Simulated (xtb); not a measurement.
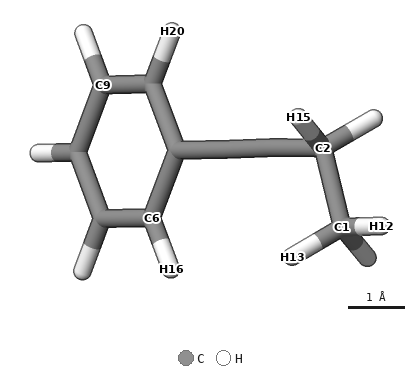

Fig. 1: The input geometry (stick view, seen at a tilt; atoms are numbered from 1 in the order of the input).

## Calculation of the molecule and its ions, with input and output: C₁₀H₁₀

System: C₁₀H₁₀.
Method: GFN2-xTB (xtb 6.7.1).

The geometry was optimised with GFN2-xTB.

### Input (struc.xyz)
```
20

C      0.539870    -2.810477    -2.618133
C      1.514011    -1.701535    -2.218728
C      0.946582    -0.840954    -1.201404
C      0.448871    -0.143623    -0.356781
C     -0.123105     0.686805     0.636917
C     -1.407696     0.427399     1.115023
C     -1.962729     1.241027     2.083817
C     -1.248272     2.317295     2.585396
C      0.028366     2.578893     2.113981
C      0.592212     1.771215     1.145330
H     -0.379249    -2.383604    -3.013609
H      0.985378    -3.445913    -3.380525
H      0.289517    -3.424162    -1.755518
H      1.766630    -1.094572    -3.094020
H      2.440214    -2.140163    -1.833854
H     -1.960263    -0.413125     0.720289
H     -2.958226     1.035938     2.450829
H     -1.685739     2.951303     3.342662
H      0.586469     3.417824     2.504456
H      1.587170     1.970419     0.773872
```

### File .CHRG
```
0
```

### File .UHF
```
0
```

Run on 1 thread of Intel Xeon @ 2.70GHz, 189 GiB of memory available, shared host.

Launched with:
```bash
xtb struc.xyz --gfn 2 --acc 0.1 --vipea --parallel 1 | tee run.log
```

### Log
```
* xtb version 6.7.1
   ID    Z sym.   atoms
    1    6 C      1-10
    2    1 H      11-20

           -------------------------------------------------
          |                Calculation Setup                |
           -------------------------------------------------

          program call               : xtb struc.xyz --gfn 2 --acc 0.1 --vipea --parallel 1
          coordinate file            : struc.xyz
          omp threads                :                     1

           -------------------------------------------------
          |                 G F N 2 - x T B                 |
           -------------------------------------------------

      * Hamiltonian:
        H0-scaling (s, p, d)           1.850000    2.230000    2.230000
        zeta-weighting                 0.500000
      * Dispersion:
        s8                             2.700000
        a1                             0.520000
        a2                             5.000000
        s9                             5.000000
      * Repulsion:
        kExp                           1.500000    1.000000
        rExp                           1.000000
      * Coulomb:
        alpha                          2.000000
        third order                    shell-resolved
        anisotropic                    true
        a3                             3.000000
        a5                             4.000000
        cn-shift                       1.200000
        cn-exp                         4.000000
        max-rad                        5.000000

          ...................................................
          :                      SETUP                      :
          :.................................................:
          :  # basis functions                  50          :
          :  # atomic orbitals                  50          :
          :  # shells                           30          :
          :  # electrons                        50          :
          :  max. iterations                   250          :
          :  Hamiltonian                  GFN2-xTB          :
          :  restarted?                      false          :
          :  GBSA solvation                  false          :
          :  PC potential                    false          :
          :  electronic temp.          300.0000000     K    :
          :  accuracy                    0.1000000          :
          :  -> integral cutoff          0.3500000E+02      :
          :  -> integral neglect         0.1000000E-08      :
          :  -> SCF convergence          0.1000000E-06 Eh   :
          :  -> wf. convergence          0.1000000E-04 e    :
          :  Broyden damping             0.4000000          :
          :  net charge                          0          :
          :  unpaired electrons                  0          :
          ...................................................

 iter      E             dE          RMSdq      gap      omega  full diag
   1    -26.9671969 -0.269672E+02  0.437E+00    3.89       0.0  T
   2    -26.9850532 -0.178563E-01  0.259E+00    3.84       1.0  T
   3    -26.9416194  0.434338E-01  0.155E+00    3.87       1.0  T
   4    -26.9882020 -0.465827E-01  0.431E-01    3.89       1.0  T
   5    -26.9911769 -0.297485E-02  0.928E-02    3.86       1.0  T
   6    -26.9912698 -0.929195E-04  0.412E-02    3.87       1.0  T
   7    -26.9912919 -0.221525E-04  0.174E-02    3.86       1.3  T
   8    -26.9912920 -0.108791E-06  0.421E-03    3.86       5.3  T
   9    -26.9912922 -0.199011E-06  0.816E-04    3.86      27.4  T
  10    -26.9912923 -0.569608E-08  0.327E-04    3.86      68.4  T
  11    -26.9912923 -0.805152E-10  0.105E-04    3.86     212.1  T
  12    -26.9912923 -0.473506E-10  0.368E-05    3.86     608.2  T
  13    -26.9912923 -0.107114E-10  0.149E-05    3.86    1496.9  T

   *** convergence criteria satisfied after 13 iterations ***

         #    Occupation            Energy/Eh            Energy/eV
      -------------------------------------------------------------
         1        2.0000           -0.6408512             -17.4384
       ...           ...                  ...                  ...
        19        2.0000           -0.4501443             -12.2490
        20        2.0000           -0.4249796             -11.5643
        21        2.0000           -0.4233771             -11.5207
        22        2.0000           -0.4225663             -11.4986
        23        2.0000           -0.4008603             -10.9080
        24        2.0000           -0.3938896             -10.7183
        25        2.0000           -0.3757903             -10.2258 (HOMO)
        26                         -0.2337729              -6.3613 (LUMO)
        27                         -0.2184317              -5.9438
        28                         -0.1473912              -4.0107
        29                         -0.1314964              -3.5782
        30                         -0.0542863              -1.4772
       ...                                ...                  ...
        50                          1.4298509              38.9082
      -------------------------------------------------------------
                  HL-Gap            0.1420175 Eh            3.8645 eV
             Fermi-level           -0.3047816 Eh           -8.2935 eV

 SCC (total)                   0 d,  0 h,  0 min,  0.050 sec
 SCC setup                      ...        0 min,  0.000 sec (  0.466%)
 Dispersion                     ...        0 min,  0.000 sec (  0.700%)
 classical contributions        ...        0 min,  0.000 sec (  0.120%)
 integral evaluation            ...        0 min,  0.009 sec ( 18.814%)
 iterations                     ...        0 min,  0.025 sec ( 49.697%)
 molecular gradient             ...        0 min,  0.015 sec ( 29.735%)
 printout                       ...        0 min,  0.000 sec (  0.429%)

         :::::::::::::::::::::::::::::::::::::::::::::::::::::
         ::                     SUMMARY                     ::
         :::::::::::::::::::::::::::::::::::::::::::::::::::::
         :: total energy             -26.437702334317 Eh    ::
         :: gradient norm              0.000090361479 Eh/a0 ::
         :: HOMO-LUMO gap              3.864491578482 eV    ::
         ::.................................................::
         :: SCC energy               -26.991358170780 Eh    ::
         :: -> isotropic ES            0.002712741182 Eh    ::
         :: -> anisotropic ES          0.003693415434 Eh    ::
         :: -> anisotropic XC          0.020181702555 Eh    ::
         :: -> dispersion             -0.014801238272 Eh    ::
         :: repulsion energy           0.553655836463 Eh    ::
         :: add. restraining           0.000000000000 Eh    ::
         :: total charge              -0.000000000000 e     ::
         :::::::::::::::::::::::::::::::::::::::::::::::::::::

           -------------------------------------------------
          |        vertical delta SCC IP calculation        |
           -------------------------------------------------

 iter      E             dE          RMSdq      gap      omega  full diag
   1    -26.4868480 -0.264868E+02  0.121E+00    3.86       0.0  T
   2    -26.5136121 -0.267641E-01  0.806E-01    3.85       1.0  T
   3    -26.5172147 -0.360253E-02  0.566E-01    3.85       1.0  T
   4    -26.5167122  0.502427E-03  0.423E-01    3.88       1.0  T
   5    -26.5172554 -0.543192E-03  0.230E-01    3.84       1.0  T
   6    -26.5184339 -0.117851E-02  0.104E-01    3.90       1.0  T
   7    -26.5188617 -0.427730E-03  0.317E-02    3.88       1.0  T
   8    -26.5188714 -0.970791E-05  0.156E-02    3.88       1.4  T
   9    -26.5188745 -0.312645E-05  0.610E-03    3.88       3.7  T
  10    -26.5188750 -0.513400E-06  0.295E-03    3.88       7.6  T
  11    -26.5188752 -0.184526E-06  0.711E-04    3.88      31.5  T
  12    -26.5188752  0.227995E-09  0.415E-04    3.88      53.9  T
  13    -26.5188752 -0.242087E-08  0.170E-04    3.88     131.8  T
  14    -26.5188752 -0.415511E-09  0.758E-05    3.88     294.8  T
  15    -26.5188752 -0.709122E-10  0.249E-05    3.88     896.4  T
     SCC iter.                  ...        0 min,  0.028 sec
     gradient                   ...        0 min,  0.017 sec
------------------------------------------------------------------------
empirical IP shift (eV):    4.8455
delta SCC IP (eV):    8.0096
------------------------------------------------------------------------
           -------------------------------------------------
          |        vertical delta SCC EA calculation        |
           -------------------------------------------------

 iter      E             dE          RMSdq      gap      omega  full diag
   1    -27.0317312 -0.270317E+02  0.221E+00    0.72       0.0  T
   2    -27.1111416 -0.794104E-01  0.150E+00    0.17       1.0  T
   3    -27.1193008 -0.815920E-02  0.108E+00    0.30       1.0  T
   4    -27.1183130  0.987797E-03  0.772E-01    0.22       1.0  T
   5    -27.1200057 -0.169271E-02  0.337E-01    0.20       1.0  T
   6    -27.1222329 -0.222720E-02  0.667E-02    0.26       1.0  T
   7    -27.1222475 -0.145477E-04  0.467E-02    0.25       1.0  T
   8    -27.1222616 -0.141016E-04  0.309E-02    0.25       1.0  T
   9    -27.1222730 -0.114540E-04  0.937E-03    0.25       2.4  T
  10    -27.1222741 -0.107308E-05  0.213E-03    0.25      10.5  T
  11    -27.1222741 -0.246013E-07  0.117E-03    0.25      19.1  T
  12    -27.1222741 -0.395078E-08  0.304E-04    0.25      73.6  T
  13    -27.1222741 -0.270902E-09  0.133E-04    0.25     167.6  T
  14    -27.1222741  0.294165E-11  0.447E-05    0.25     500.7  T
  15    -27.1222741 -0.375771E-10  0.102E-05    0.25    2201.3  T
     SCC iter.                  ...        0 min,  0.025 sec
     gradient                   ...        0 min,  0.010 sec
------------------------------------------------------------------------
empirical EA shift (eV):    4.8455
delta SCC EA (eV):   -1.2813
------------------------------------------------------------------------
           -------------------------------------------------
          |                Property Printout                |
           -------------------------------------------------

    * Orbital Energies and Occupations

         #    Occupation            Energy/Eh            Energy/eV
      -------------------------------------------------------------
         1        2.0000           -0.4869162             -13.2497
       ...           ...                  ...                  ...
        14        2.0000           -0.3203272              -8.7165
        15        2.0000           -0.3051960              -8.3048
        16        2.0000           -0.2874788              -7.8227
        17        2.0000           -0.2839947              -7.7279
        18        2.0000           -0.2751896              -7.4883
        19        2.0000           -0.2706011              -7.3634
        20        2.0000           -0.2329933              -6.3401
        21        2.0000           -0.2296148              -6.2481
        22        2.0000           -0.2265908              -6.1658
        23        2.0000           -0.2006744              -5.4606
        24        2.0000           -0.2001651              -5.4468
        25        2.0000           -0.1738842              -4.7316
        26        0.9926           -0.0285000              -0.7755 (HOMO)
        27        0.0074           -0.0191825              -0.5220 (LUMO)
        28                          0.0445579               1.2125
        29                          0.0662779               1.8035
        30                          0.1485575               4.0425
        31                          0.2379814               6.4758
        32                          0.2654926               7.2244
        33                          0.2857165               7.7747
        34                          0.2892601               7.8712
        35                          0.3071595               8.3582
        36                          0.3156157               8.5883
        37                          0.3306684               8.9979
       ...                                ...                  ...
        50                          1.6253431              44.2278
      -------------------------------------------------------------
                  HL-Gap            0.0093175 Eh            0.2535 eV
             Fermi-level           -0.0625167 Eh           -1.7012 eV

     #   Z          covCN         q      C6AA      α(0)
     1   6 C        3.756    -0.082    22.114     6.705
     2   6 C        3.802    -0.015    20.849     6.501
     3   6 C        1.968    -0.162    35.678     9.646
     4   6 C        1.981    -0.095    33.679     9.372
     5   6 C        2.972    -0.046    29.133     8.854
     6   6 C        2.927    -0.066    29.644     8.929
     7   6 C        2.919    -0.059    29.471     8.902
     8   6 C        2.920    -0.107    30.710     9.088
     9   6 C        2.919    -0.059    29.468     8.902
    10   6 C        2.927    -0.066    29.654     8.930
    11   1 H        0.925     0.019     2.744     2.591
    12   1 H        0.925    -0.004     3.126     2.765
    13   1 H        0.925     0.019     2.743     2.590
    14   1 H        0.924    -0.006     3.165     2.782
    15   1 H        0.924    -0.006     3.166     2.782
    16   1 H        0.926    -0.046     3.990     3.124
    17   1 H        0.926    -0.054     4.192     3.202
    18   1 H        0.926    -0.065     4.471     3.307
    19   1 H        0.926    -0.054     4.192     3.202
    20   1 H        0.926    -0.046     3.999     3.127

 Mol. C6AA /au·bohr⁶  :       5258.719817
 Mol. C8AA /au·bohr⁸  :     125449.497207
 Mol. α(0) /au        :        115.299336

Wiberg/Mayer (AO) data.
largest (>0.10) Wiberg bond orders for each atom

 ---------------------------------------------------------------------------
     #   Z sym  total        # sym  WBO       # sym  WBO       # sym  WBO
 ---------------------------------------------------------------------------
     1   6 C    3.996 --     2 C    1.001    11 H    0.990    13 H    0.990
                            12 H    0.988
     2   6 C    3.990 --     3 C    1.037     1 C    1.001    14 H    0.964
                            15 H    0.964
     3   6 C    3.851 --     4 C    2.592     2 C    1.037
     4   6 C    3.965 --     3 C    2.592     5 C    1.206
     5   6 C    3.899 --     6 C    1.225    10 C    1.224     4 C    1.206
     6   6 C    3.964 --     7 C    1.542     5 C    1.225    16 H    0.971
     7   6 C    3.974 --     6 C    1.542     8 C    1.315    17 H    0.970
     8   6 C    3.823 --     9 C    1.315     7 C    1.315    18 H    0.970
     9   6 C    3.974 --    10 C    1.542     8 C    1.315    19 H    0.970
    10   6 C    3.965 --     9 C    1.542     5 C    1.224    20 H    0.971
    11   1 H    1.000 --     1 C    0.990
    12   1 H    1.000 --     1 C    0.988
    13   1 H    1.000 --     1 C    0.990
    14   1 H    0.996 --     2 C    0.964
    15   1 H    0.996 --     2 C    0.964
    16   1 H    0.998 --     6 C    0.971
    17   1 H    0.996 --     7 C    0.970
    18   1 H    0.996 --     8 C    0.970
    19   1 H    0.996 --     9 C    0.970
    20   1 H    0.998 --    10 C    0.971
 ---------------------------------------------------------------------------

Topologies differ in total number of bonds
Writing topology from bond orders to xtbtopo.mol

molecular dipole:
                 x           y           z       tot (Debye)
 q only:        0.505      -1.567      -1.569
   full:        0.520      -1.657      -1.652       6.092
molecular quadrupole (traceless):
                xx          xy          yy          xz          yz          zz
 q only:        5.955       5.222      -2.068       9.553     -17.469      -3.887
  q+dip:        5.775       4.753      -2.071       5.961     -12.178      -3.704
   full:        5.941       5.240      -1.979       7.432     -14.131      -3.963

           -------------------------------------------------
          | TOTAL ENERGY              -26.568684190423 Eh   |
          | GRADIENT NORM               0.121875196888 Eh/α |
          | HOMO-LUMO GAP               0.253540833733 eV   |
           -------------------------------------------------

------------------------------------------------------------------------
------------------------------------------------------------------------
 total:
 *  cpu-time:     0 d,  0 h,  0 min,  0.117 sec
 * ratio c/w:     0.699 speedup
 SCF:
 *  cpu-time:     0 d,  0 h,  0 min,  0.098 sec
 * ratio c/w:     0.665 speedup
```

### Standard error
```
normal termination of xtb
```

### Summary

```json
{"quantity": "outcome", "value": "converged"}
{"quantity": "electrons treated", "value": "50"}
{"quantity": "total energy", "value": "−26.437702 hartree"}
{"quantity": "dispersion energy", "value": "−0.014801 hartree"}
{"quantity": "basis functions", "value": "50"}
{"quantity": "peak memory", "value": "0.071 GiB"}
```

Settings chosen away from the usual ones: method = gfn2-xtb; task = vipea; x = {"accuracy": 0.1}; geo = {"prev": "A"}.
